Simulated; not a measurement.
**Run report: HfSiH4OF4, molecular dynamics (part 1 of 3)**

The run: molecular dynamics of HfSiH4OF4. Method and program: RKS PBE0-D4/def2-SVP.

It belongs to a series of runs on one base structure; here: dynamics from the highest image of the converged band.

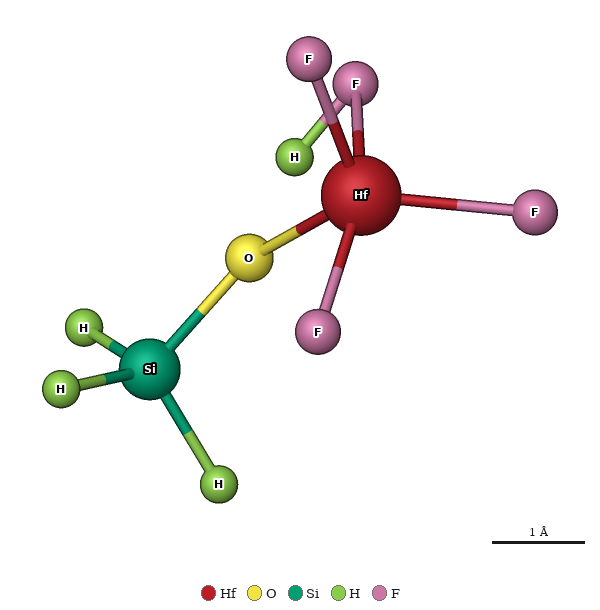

The input geometry (ball-and-stick view, seen at a tilt). Sticks mark near contacts. Bond lengths as drawn: F–H 1.06 Å, F–Hf 1.91 to 2.23 Å, Hf–O 2.07 Å, H–Si 1.49 Å and O–Si 1.69 Å.

## The input
```yaml
crystal:
  periodic: [false, false, false]
  atoms:
    - { symbol: Hf, position_ang: [0.079663, -0.302038, 0.018573] }
    - { symbol: O, position_ang: [-0.295534, -0.662022, 2.026045] }
    - { symbol: Si, position_ang: [-1.339877, -0.310971, 3.303401] }
    - { symbol: H, position_ang: [-2.744128, -0.435779, 2.82508] }
    - { symbol: H, position_ang: [-1.072756, -1.29153, 4.392976] }
    - { symbol: H, position_ang: [-1.078661, 1.075259, 3.781797] }
    - { symbol: F, position_ang: [1.528267, 0.826013, -0.492684] }
    - { symbol: F, position_ang: [-1.409512, 0.884042, -0.097786] }
    - { symbol: F, position_ang: [-0.360938, -1.637954, -1.267381] }
    - { symbol: F, position_ang: [1.467875, -1.685154, 1.08496] }
    - { symbol: H, position_ang: [0.784501, -1.416868, 1.85052] }
basis:
  gaussian: { orbitals: def2-SVP }
hamiltonian:
  xc: pbe0
  dispersion: d4
md:
  timestep: 0.5
  n_steps: 200
  ensemble: nve
  temperature: 100.0
  initial_velocities: maxwell_boltzmann
  seed: 6235
```

Command:
```bash
dft run input.yaml --threads 4 --pin off --max-ram 5120MiB --backend cpu --events-out ev --progress --plain --runs-dir out
```

## The program's output
```
Engine: dft, x86_64-unknown-linux-gnu
Functional definition: PBE0
  parameter a = 0.25
  parameter kappa = 0.804
  parameter beta = 0.06672455060314922
  exchange = (1 - a)*pbe_x(kappa = kappa, mu = beta*pi^2/3) + a*exact_x
  correlation = pbe_c(beta = beta)
1425 factors; integrals over basis functions are off by at most 3.6e-4 eV
mean field evaluation 1: about -22136.0603 eV, gradient 7.5e1 eV
mean field evaluation 2: about -22109.6023 eV, gradient 1.5e2 eV
mean field evaluation 4: about -22145.1803 eV, gradient 6.1e0 eV
mean field evaluation 8: about -22145.2873 eV, gradient 6.8e-2 eV
mean field evaluation 16: about -22145.2873 eV, gradient 4.8e-5 eV
mean field -22145.28726094 eV, -813.8242962247 hartree, gradient 4.8e-5 eV, S^2 0.000000; 0 other end points of the search recorded, 0 dependent functions left out
the calculation of the forces begins
reference -22145.28732028 eV, -813.8242984053 hartree; 37, 37 occupied and 103, 103 virtual orbitals, 1425 factors
md step     0: t =     0.00 fs  T =   100.0 K  F+E_penalty+E_count = -22145.48153545 eV  E_kin = 0.116334 eV  conserved = -22145.36520146 eV  (26 SCF iters)
these checks for a lower state are left out or cut short: starts, cluster_reference, orbital_swaps, neighbouring_geometries, increment
1425 factors; integrals over basis functions are off by at most 3.6e-4 eV
mean field -22145.28590506 eV, -813.8242463971 hartree, gradient 1.9e-5 eV, S^2 0.000000; 0 other end points of the search recorded, 0 dependent functions left out
the calculation of the forces begins
reference -22145.28596439 eV, -813.8242485772 hartree; 37, 37 occupied and 103, 103 virtual orbitals, 1425 factors
md step     1: t =     0.50 fs  T =    98.8 K  F+E_penalty+E_count = -22145.48015528 eV  E_kin = 0.114963 eV  conserved = -22145.36519263 eV  (32 SCF iters)
[... from here on the SCF iterations and repeated set-up lines of each step are left out, up to the last step ...]
md step     2: t =     1.00 fs  T =    95.4 K  F+E_penalty+E_count = -22145.47619494 eV  E_kin = 0.111037 eV  conserved = -22145.36515773 eV  (32 SCF iters)
md step     3: t =     1.50 fs  T =    90.4 K  F+E_penalty+E_count = -22145.47022305 eV  E_kin = 0.105122 eV  conserved = -22145.36510148 eV  (32 SCF iters)
md step     4: t =     2.00 fs  T =    84.3 K  F+E_penalty+E_count = -22145.46313893 eV  E_kin = 0.098105 eV  conserved = -22145.36503374 eV  (32 SCF iters)
md step     5: t =     2.50 fs  T =    78.3 K  F+E_penalty+E_count = -22145.45601583 eV  E_kin = 0.091048 eV  conserved = -22145.36496808 eV  (32 SCF iters)
md step     6: t =     3.00 fs  T =    73.0 K  F+E_penalty+E_count = -22145.44989079 eV  E_kin = 0.084973 eV  conserved = -22145.36491816 eV  (32 SCF iters)
md step     7: t =     3.50 fs  T =    69.3 K  F+E_penalty+E_count = -22145.44554973 eV  E_kin = 0.080655 eV  conserved = -22145.36489472 eV  (32 SCF iters)
md step     8: t =     4.00 fs  T =    67.4 K  F+E_penalty+E_count = -22145.44336136 eV  E_kin = 0.078459 eV  conserved = -22145.36490229 eV  (32 SCF iters)
md step     9: t =     4.50 fs  T =    67.3 K  F+E_penalty+E_count = -22145.44320703 eV  E_kin = 0.078269 eV  conserved = -22145.36493795 eV  (32 SCF iters)
md step    10: t =     5.00 fs  T =    68.4 K  F+E_penalty+E_count = -22145.44452605 eV  E_kin = 0.079534 eV  conserved = -22145.36499219 eV  (32 SCF iters)
md step    11: t =     5.50 fs  T =    70.0 K  F+E_penalty+E_count = -22145.44646253 eV  E_kin = 0.081411 eV  conserved = -22145.36505183 eV  (32 SCF iters)
md step    12: t =     6.00 fs  T =    71.3 K  F+E_penalty+E_count = -22145.44807069 eV  E_kin = 0.082967 eV  conserved = -22145.36510346 eV  (32 SCF iters)
md step    13: t =     6.50 fs  T =    71.7 K  F+E_penalty+E_count = -22145.44852414 eV  E_kin = 0.083387 eV  conserved = -22145.36513665 eV  (32 SCF iters)
md step    14: t =     7.00 fs  T =    70.6 K  F+E_penalty+E_count = -22145.44727970 eV  E_kin = 0.082134 eV  conserved = -22145.36514561 eV  (32 SCF iters)
md step    15: t =     7.50 fs  T =    67.9 K  F+E_penalty+E_count = -22145.44416771 eV  E_kin = 0.079037 eV  conserved = -22145.36513093 eV  (33 SCF iters)
md step    16: t =     8.00 fs  T =    63.9 K  F+E_penalty+E_count = -22145.43939721 eV  E_kin = 0.074301 eV  conserved = -22145.36509640 eV  (28 SCF iters)
md step    17: t =     8.50 fs  T =    58.8 K  F+E_penalty+E_count = -22145.43349598 eV  E_kin = 0.068446 eV  conserved = -22145.36504953 eV  (33 SCF iters)
md step    18: t =     9.00 fs  T =    53.5 K  F+E_penalty+E_count = -22145.42720041 eV  E_kin = 0.062202 eV  conserved = -22145.36499797 eV  (33 SCF iters)
md step    19: t =     9.50 fs  T =    48.5 K  F+E_penalty+E_count = -22145.42132727 eV  E_kin = 0.056378 eV  conserved = -22145.36494922 eV  (33 SCF iters)
md step    20: t =    10.00 fs  T =    44.5 K  F+E_penalty+E_count = -22145.41664657 eV  E_kin = 0.051736 eV  conserved = -22145.36491065 eV  (33 SCF iters)
md step    21: t =    10.50 fs  T =    42.0 K  F+E_penalty+E_count = -22145.41376927 eV  E_kin = 0.048882 eV  conserved = -22145.36488739 eV  (33 SCF iters)
md step    22: t =    11.00 fs  T =    41.4 K  F+E_penalty+E_count = -22145.41306504 eV  E_kin = 0.048183 eV  conserved = -22145.36488238 eV  (33 SCF iters)
md step    23: t =    11.50 fs  T =    42.7 K  F+E_penalty+E_count = -22145.41461349 eV  E_kin = 0.049717 eV  conserved = -22145.36489638 eV  (33 SCF iters)
md step    24: t =    12.00 fs  T =    45.8 K  F+E_penalty+E_count = -22145.41819187 eV  E_kin = 0.053264 eV  conserved = -22145.36492787 eV  (33 SCF iters)
md step    25: t =    12.50 fs  T =    50.1 K  F+E_penalty+E_count = -22145.42330021 eV  E_kin = 0.058327 eV  conserved = -22145.36497307 eV  (33 SCF iters)
md step    26: t =    13.00 fs  T =    55.2 K  F+E_penalty+E_count = -22145.42922303 eV  E_kin = 0.064197 eV  conserved = -22145.36502608 eV  (33 SCF iters)
md step    27: t =    13.50 fs  T =    60.2 K  F+E_penalty+E_count = -22145.43512311 eV  E_kin = 0.070045 eV  conserved = -22145.36507846 eV  (33 SCF iters)
md step    28: t =    14.00 fs  T =    64.5 K  F+E_penalty+E_count = -22145.44016611 eV  E_kin = 0.075042 eV  conserved = -22145.36512382 eV  (33 SCF iters)
md step    29: t =    14.50 fs  T =    67.5 K  F+E_penalty+E_count = -22145.44364819 eV  E_kin = 0.078495 eV  conserved = -22145.36515299 eV  (33 SCF iters)
md step    30: t =    15.00 fs  T =    68.7 K  F+E_penalty+E_count = -22145.44512733 eV  E_kin = 0.079968 eV  conserved = -22145.36515959 eV  (33 SCF iters)
md step    31: t =    15.50 fs  T =    68.2 K  F+E_penalty+E_count = -22145.44451961 eV  E_kin = 0.079379 eV  conserved = -22145.36514093 eV  (33 SCF iters)
md step    32: t =    16.00 fs  T =    66.2 K  F+E_penalty+E_count = -22145.44213922 eV  E_kin = 0.077040 eV  conserved = -22145.36509894 eV  (33 SCF iters)
md step    33: t =    16.50 fs  T =    63.3 K  F+E_penalty+E_count = -22145.43866294 eV  E_kin = 0.073622 eV  conserved = -22145.36504101 eV  (27 SCF iters)
md step    34: t =    17.00 fs  T =    60.2 K  F+E_penalty+E_count = -22145.43501173 eV  E_kin = 0.070033 eV  conserved = -22145.36497902 eV  (32 SCF iters)
md step    35: t =    17.50 fs  T =    57.8 K  F+E_penalty+E_count = -22145.43216560 eV  E_kin = 0.067239 eV  conserved = -22145.36492651 eV  (32 SCF iters)
md step    36: t =    18.00 fs  T =    56.8 K  F+E_penalty+E_count = -22145.43095123 eV  E_kin = 0.066056 eV  conserved = -22145.36489562 eV  (31 SCF iters)
md step    37: t =    18.50 fs  T =    57.6 K  F+E_penalty+E_count = -22145.43185412 eV  E_kin = 0.066961 eV  conserved = -22145.36489352 eV  (32 SCF iters)
md step    38: t =    19.00 fs  T =    60.2 K  F+E_penalty+E_count = -22145.43490774 eV  E_kin = 0.069987 eV  conserved = -22145.36492040 eV  (32 SCF iters)
md step    39: t =    19.50 fs  T =    64.2 K  F+E_penalty+E_count = -22145.43969091 eV  E_kin = 0.074722 eV  conserved = -22145.36496938 eV  (31 SCF iters)
md step    40: t =    20.00 fs  T =    69.1 K  F+E_penalty+E_count = -22145.44543360 eV  E_kin = 0.080405 eV  conserved = -22145.36502872 eV  (32 SCF iters)
md step    41: t =    20.50 fs  T =    74.0 K  F+E_penalty+E_count = -22145.45119898 eV  E_kin = 0.086114 eV  conserved = -22145.36508518 eV  (32 SCF iters)
md step    42: t =    21.00 fs  T =    78.2 K  F+E_penalty+E_count = -22145.45609077 eV  E_kin = 0.090964 eV  conserved = -22145.36512722 eV  (32 SCF iters)
md step    43: t =    21.50 fs  T =    81.0 K  F+E_penalty+E_count = -22145.45943420 eV  E_kin = 0.094287 eV  conserved = -22145.36514751 eV  (32 SCF iters)
md step    44: t =    22.00 fs  T =    82.3 K  F+E_penalty+E_count = -22145.46089322 eV  E_kin = 0.095749 eV  conserved = -22145.36514399 eV  (32 SCF iters)
md step    45: t =    22.50 fs  T =    82.0 K  F+E_penalty+E_count = -22145.46050823 eV  E_kin = 0.095389 eV  conserved = -22145.36511946 eV  (32 SCF iters)
md step    46: t =    23.00 fs  T =    80.4 K  F+E_penalty+E_count = -22145.45865994 eV  E_kin = 0.093580 eV  conserved = -22145.36507955 eV  (32 SCF iters)
md step    47: t =    23.50 fs  T =    78.2 K  F+E_penalty+E_count = -22145.45598024 eV  E_kin = 0.090948 eV  conserved = -22145.36503182 eV  (32 SCF iters)
md step    48: t =    24.00 fs  T =    75.9 K  F+E_penalty+E_count = -22145.45323201 eV  E_kin = 0.088248 eV  conserved = -22145.36498365 eV  (32 SCF iters)
md step    49: t =    24.50 fs  T =    74.1 K  F+E_penalty+E_count = -22145.45118427 eV  E_kin = 0.086241 eV  conserved = -22145.36494282 eV  (32 SCF iters)
md step    50: t =    25.00 fs  T =    73.6 K  F+E_penalty+E_count = -22145.45049523 eV  E_kin = 0.085580 eV  conserved = -22145.36491502 eV  (27 SCF iters)
md step    51: t =    25.50 fs  T =    74.5 K  F+E_penalty+E_count = -22145.45162061 eV  E_kin = 0.086716 eV  conserved = -22145.36490415 eV  (32 SCF iters)
md step    52: t =    26.00 fs  T =    77.2 K  F+E_penalty+E_count = -22145.45475115 eV  E_kin = 0.089839 eV  conserved = -22145.36491201 eV  (32 SCF iters)
md step    53: t =    26.50 fs  T =    81.5 K  F+E_penalty+E_count = -22145.45978391 eV  E_kin = 0.094846 eV  conserved = -22145.36493829 eV  (32 SCF iters)
md step    54: t =    27.00 fs  T =    87.1 K  F+E_penalty+E_count = -22145.46632885 eV  E_kin = 0.101348 eV  conserved = -22145.36498043 eV  (32 SCF iters)
md step    55: t =    27.50 fs  T =    93.5 K  F+E_penalty+E_count = -22145.47375200 eV  E_kin = 0.108718 eV  conserved = -22145.36503356 eV  (31 SCF iters)
md step    56: t =    28.00 fs  T =    99.9 K  F+E_penalty+E_count = -22145.48125446 eV  E_kin = 0.116164 eV  conserved = -22145.36509035 eV  (31 SCF iters)
md step    57: t =    28.50 fs  T =   105.6 K  F+E_penalty+E_count = -22145.48798596 eV  E_kin = 0.122843 eV  conserved = -22145.36514246 eV  (31 SCF iters)
md step    58: t =    29.00 fs  T =   110.0 K  F+E_penalty+E_count = -22145.49318234 eV  E_kin = 0.128001 eV  conserved = -22145.36518107 eV  (31 SCF iters)
md step    59: t =    29.50 fs  T =   112.7 K  F+E_penalty+E_count = -22145.49631134 eV  E_kin = 0.131115 eV  conserved = -22145.36519683 eV  (30 SCF iters)
md step    60: t =    30.00 fs  T =   113.5 K  F+E_penalty+E_count = -22145.49720666 eV  E_kin = 0.132023 eV  conserved = -22145.36518385 eV  (31 SCF iters)
md step    61: t =    30.50 fs  T =   112.6 K  F+E_penalty+E_count = -22145.49615133 eV  E_kin = 0.131010 eV  conserved = -22145.36514132 eV  (31 SCF iters)
md step    62: t =    31.00 fs  T =   110.7 K  F+E_penalty+E_count = -22145.49387885 eV  E_kin = 0.128803 eV  conserved = -22145.36507564 eV  (31 SCF iters)
md step    63: t =    31.50 fs  T =   108.7 K  F+E_penalty+E_count = -22145.49146446 eV  E_kin = 0.126464 eV  conserved = -22145.36500028 eV  (30 SCF iters)
md step    64: t =    32.00 fs  T =   107.6 K  F+E_penalty+E_count = -22145.49010857 eV  E_kin = 0.125174 eV  conserved = -22145.36493429 eV  (31 SCF iters)
md step    65: t =    32.50 fs  T =   108.3 K  F+E_penalty+E_count = -22145.49084635 eV  E_kin = 0.125950 eV  conserved = -22145.36489604 eV  (31 SCF iters)
md step    66: t =    33.00 fs  T =   111.2 K  F+E_penalty+E_count = -22145.49426443 eV  E_kin = 0.129366 eV  conserved = -22145.36489813 eV  (31 SCF iters)
md step    67: t =    33.50 fs  T =   116.4 K  F+E_penalty+E_count = -22145.50031346 eV  E_kin = 0.135371 eV  conserved = -22145.36494210 eV  (30 SCF iters)
md step    68: t =    34.00 fs  T =   123.2 K  F+E_penalty+E_count = -22145.50829153 eV  E_kin = 0.143275 eV  conserved = -22145.36501702 eV  (27 SCF iters)
md step    69: t =    34.50 fs  T =   130.6 K  F+E_penalty+E_count = -22145.51701633 eV  E_kin = 0.151913 eV  conserved = -22145.36510301 eV  (31 SCF iters)
md step    70: t =    35.00 fs  T =   137.5 K  F+E_penalty+E_count = -22145.52513481 eV  E_kin = 0.159957 eV  conserved = -22145.36517736 eV  (31 SCF iters)
md step    71: t =    35.50 fs  T =   142.9 K  F+E_penalty+E_count = -22145.53147364 eV  E_kin = 0.166252 eV  conserved = -22145.36522214 eV  (31 SCF iters)
md step    72: t =    36.00 fs  T =   146.2 K  F+E_penalty+E_count = -22145.53532143 eV  E_kin = 0.170094 eV  conserved = -22145.36522790 eV  (31 SCF iters)
md step    73: t =    36.50 fs  T =   147.3 K  F+E_penalty+E_count = -22145.53657262 eV  E_kin = 0.171376 eV  conserved = -22145.36519636 eV  (31 SCF iters)
md step    74: t =    37.00 fs  T =   146.6 K  F+E_penalty+E_count = -22145.53570476 eV  E_kin = 0.170567 eV  conserved = -22145.36513815 eV  (31 SCF iters)
md step    75: t =    37.50 fs  T =   144.9 K  F+E_penalty+E_count = -22145.53361564 eV  E_kin = 0.168546 eV  conserved = -22145.36506951 eV  (31 SCF iters)
md step    76: t =    38.00 fs  T =   143.0 K  F+E_penalty+E_count = -22145.53137403 eV  E_kin = 0.166366 eV  conserved = -22145.36500767 eV  (31 SCF iters)
md step    77: t =    38.50 fs  T =   141.8 K  F+E_penalty+E_count = -22145.52995312 eV  E_kin = 0.164987 eV  conserved = -22145.36496636 eV  (31 SCF iters)
md step    78: t =    39.00 fs  T =   141.9 K  F+E_penalty+E_count = -22145.53001503 eV  E_kin = 0.165063 eV  conserved = -22145.36495207 eV  (30 SCF iters)
md step    79: t =    39.50 fs  T =   143.4 K  F+E_penalty+E_count = -22145.53180583 eV  E_kin = 0.166843 eV  conserved = -22145.36496302 eV  (31 SCF iters)
md step    80: t =    40.00 fs  T =   146.3 K  F+E_penalty+E_count = -22145.53519340 eV  E_kin = 0.170206 eV  conserved = -22145.36498764 eV  (31 SCF iters)
md step    81: t =    40.50 fs  T =   150.3 K  F+E_penalty+E_count = -22145.53985005 eV  E_kin = 0.174842 eV  conserved = -22145.36500846 eV  (31 SCF iters)
md step    82: t =    41.00 fs  T =   155.2 K  F+E_penalty+E_count = -22145.54551455 eV  E_kin = 0.180504 eV  conserved = -22145.36501070 eV  (31 SCF iters)
md step    83: t =    41.50 fs  T =   160.9 K  F+E_penalty+E_count = -22145.55220550 eV  E_kin = 0.187213 eV  conserved = -22145.36499256 eV  (31 SCF iters)
md step    84: t =    42.00 fs  T =   167.8 K  F+E_penalty+E_count = -22145.56023556 eV  E_kin = 0.195265 eV  conserved = -22145.36497046 eV  (32 SCF iters)
md step    85: t =    42.50 fs  T =   176.2 K  F+E_penalty+E_count = -22145.56995193 eV  E_kin = 0.204980 eV  conserved = -22145.36497148 eV  (32 SCF iters)
md step    86: t =    43.00 fs  T =   185.9 K  F+E_penalty+E_count = -22145.58131527 eV  E_kin = 0.216296 eV  conserved = -22145.36501947 eV  (28 SCF iters)
md step    87: t =    43.50 fs  T =   196.4 K  F+E_penalty+E_count = -22145.59357586 eV  E_kin = 0.228466 eV  conserved = -22145.36511001 eV  (32 SCF iters)
md step    88: t =    44.00 fs  T =   206.4 K  F+E_penalty+E_count = -22145.60534043 eV  E_kin = 0.240129 eV  conserved = -22145.36521121 eV  (32 SCF iters)
md step    89: t =    44.50 fs  T =   214.7 K  F+E_penalty+E_count = -22145.61505935 eV  E_kin = 0.249780 eV  conserved = -22145.36527909 eV  (32 SCF iters)
md step    90: t =    45.00 fs  T =   220.4 K  F+E_penalty+E_count = -22145.62169811 eV  E_kin = 0.256417 eV  conserved = -22145.36528105 eV  (32 SCF iters)
md step    91: t =    45.50 fs  T =   223.5 K  F+E_penalty+E_count = -22145.62523607 eV  E_kin = 0.260024 eV  conserved = -22145.36521235 eV  (31 SCF iters)
md step    92: t =    46.00 fs  T =   224.9 K  F+E_penalty+E_count = -22145.62675002 eV  E_kin = 0.261655 eV  conserved = -22145.36509490 eV  (31 SCF iters)
md step    93: t =    46.50 fs  T =   226.2 K  F+E_penalty+E_count = -22145.62807635 eV  E_kin = 0.263109 eV  conserved = -22145.36496733 eV  (32 SCF iters)
md step    94: t =    47.00 fs  T =   228.9 K  F+E_penalty+E_count = -22145.63121214 eV  E_kin = 0.266342 eV  conserved = -22145.36487036 eV  (32 SCF iters)
md step    95: t =    47.50 fs  T =   234.5 K  F+E_penalty+E_count = -22145.63767962 eV  E_kin = 0.272846 eV  conserved = -22145.36483404 eV  (32 SCF iters)
md step    96: t =    48.00 fs  T =   243.4 K  F+E_penalty+E_count = -22145.64805031 eV  E_kin = 0.283180 eV  conserved = -22145.36487040 eV  (32 SCF iters)
md step    97: t =    48.50 fs  T =   255.1 K  F+E_penalty+E_count = -22145.66175402 eV  E_kin = 0.296784 eV  conserved = -22145.36497043 eV  (32 SCF iters, 3 dispersion substeps)
md step    98: t =    49.00 fs  T =   268.3 K  F+E_penalty+E_count = -22145.67722262 eV  E_kin = 0.312117 eV  conserved = -22145.36510599 eV  (32 SCF iters, 3 dispersion substeps)
md step    99: t =    49.50 fs  T =   281.2 K  F+E_penalty+E_count = -22145.69233647 eV  E_kin = 0.327100 eV  conserved = -22145.36523638 eV  (32 SCF iters, 3 dispersion substeps)
md step   100: t =    50.00 fs  T =   292.0 K  F+E_penalty+E_count = -22145.70506085 eV  E_kin = 0.339740 eV  conserved = -22145.36532110 eV  (32 SCF iters, 3 dispersion substeps)
md step   101: t =    50.50 fs  T =   299.8 K  F+E_penalty+E_count = -22145.71407618 eV  E_kin = 0.348742 eV  conserved = -22145.36533457 eV  (32 SCF iters, 3 dispersion substeps)
md step   102: t =    51.00 fs  T =   304.2 K  F+E_penalty+E_count = -22145.71916587 eV  E_kin = 0.353887 eV  conserved = -22145.36527925 eV  (32 SCF iters, 3 dispersion substeps)
md step   103: t =    51.50 fs  T =   306.0 K  F+E_penalty+E_count = -22145.72116952 eV  E_kin = 0.355982 eV  conserved = -22145.36518729 eV  (31 SCF iters, 3 dispersion substeps)
md step   104: t =    52.00 fs  T =   306.3 K  F+E_penalty+E_count = -22145.72148941 eV  E_kin = 0.356385 eV  conserved = -22145.36510459 eV  (29 SCF iters, 3 dispersion substeps)
md step   105: t =    52.50 fs  T =   306.3 K  F+E_penalty+E_count = -22145.72139278 eV  E_kin = 0.356328 eV  conserved = -22145.36506489 eV  (32 SCF iters, 3 dispersion substeps)
md step   106: t =    53.00 fs  T =   306.4 K  F+E_penalty+E_count = -22145.72150044 eV  E_kin = 0.356429 eV  conserved = -22145.36507142 eV  (32 SCF iters, 3 dispersion substeps)
md step   107: t =    53.50 fs  T =   306.6 K  F+E_penalty+E_count = -22145.72173789 eV  E_kin = 0.356640 eV  conserved = -22145.36509815 eV  (32 SCF iters, 3 dispersion substeps)
md step   108: t =    54.00 fs  T =   306.5 K  F+E_penalty+E_count = -22145.72171334 eV  E_kin = 0.356601 eV  conserved = -22145.36511193 eV  (32 SCF iters, 3 dispersion substeps)
```

Time and hardware: a run of the PBE0-D4/def2-SVP dynamics calculation behind this (11 atoms in its input) took 11 min on 4 threads of Arm Neoverse V2, with a peak memory of 0.43 GiB. The host was shared, so the time is rough. The program was a development build.
